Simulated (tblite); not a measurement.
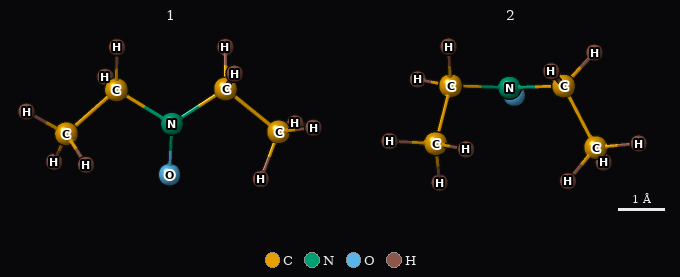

Two geometries of C4H10NO (multiplicity 2), drawn at one scale. One is the start of a relaxation, the other its converged end. The picture is a ball-and-stick view, seen at a tilt.

These are results of tblite 0.8.0, GFN2-xTB geometry optimisation, gas phase, not measurements. 

Which of the two is the end point?

Structure 2 is the relaxed one. After 186 geometry steps the energy has fallen by 18.4 kcal/mol. The O atom moves most after the best rigid fit: 2.27 Å. Largest moves by element: O 2.27 Å, H 1.17 Å, N 1.14 Å, C 0.70 Å. Some distances before and after: C–H 1.160 → 1.092 Å, C–N 1.410 → 1.442 Å, C–H 1.115 → 1.087 Å, C–H 1.068 → 1.087 Å. Among the angles between lasting bonds that change: N–C–H 119.1° → 107.7°, C–C–H 101.3° → 111.0°, C–C–H 116.5° → 108.5°. Among other motions, groups turn about C–C by about 50°, C–C by about 30°. The run took 0.95 s on 1 thread of Arm Neoverse V1, on a shared host.
